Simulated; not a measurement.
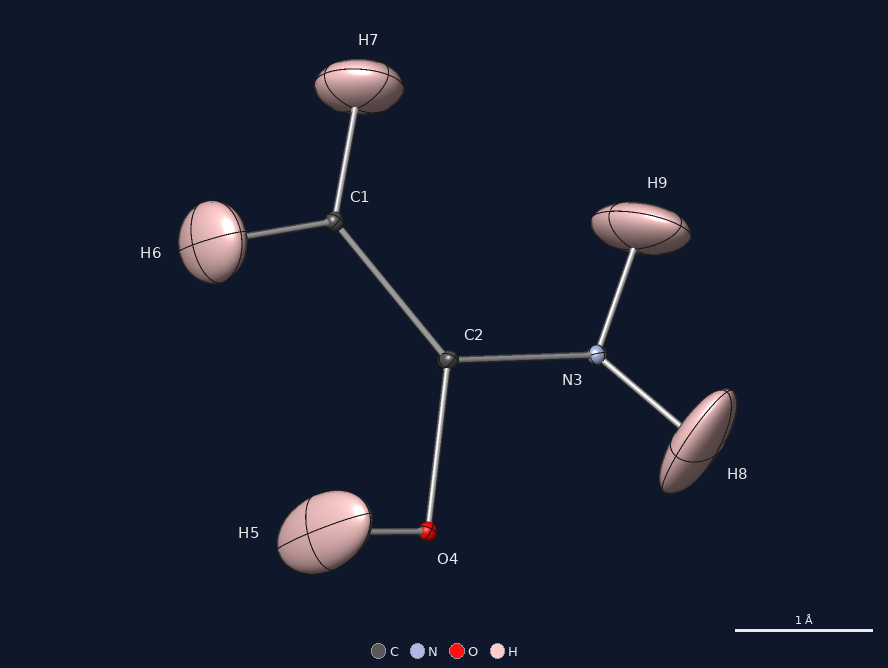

Displacement ellipsoids at the 50 % level, enlarged 1.5 times, from the internal vibrations of the free molecule (harmonic, no overall translation or rotation; no half-axis is drawn under 0.075 Å). Vibrations computed with RKS PBE0-D4/def2-TZVP. Temperature: 200 K.

Give the displacement parameters, one line for each set of equivalent atoms.

```tsv
atom	U_eq (Å²)	rms amplitudes (Å)
C1	0.00089	0.026, 0.031, 0.033
C2	0.0012	0.029, 0.032, 0.041
N3	0.00079	0.021, 0.030, 0.033
O4	0.00076	0.023, 0.028, 0.031
H5	0.0250	0.069, 0.123, 0.235
H6	0.0171	0.076, 0.131, 0.169
H7	0.0167	0.076, 0.132, 0.164
H8	0.0244	0.071, 0.127, 0.228
H9	0.0237	0.071, 0.128, 0.223
```

Time and hardware: the PBE0-D4/def2-TZVP vibrational analysis behind this (9 atoms in its input) took 44 s on 4 threads (processor not recorded). The program was a development build.
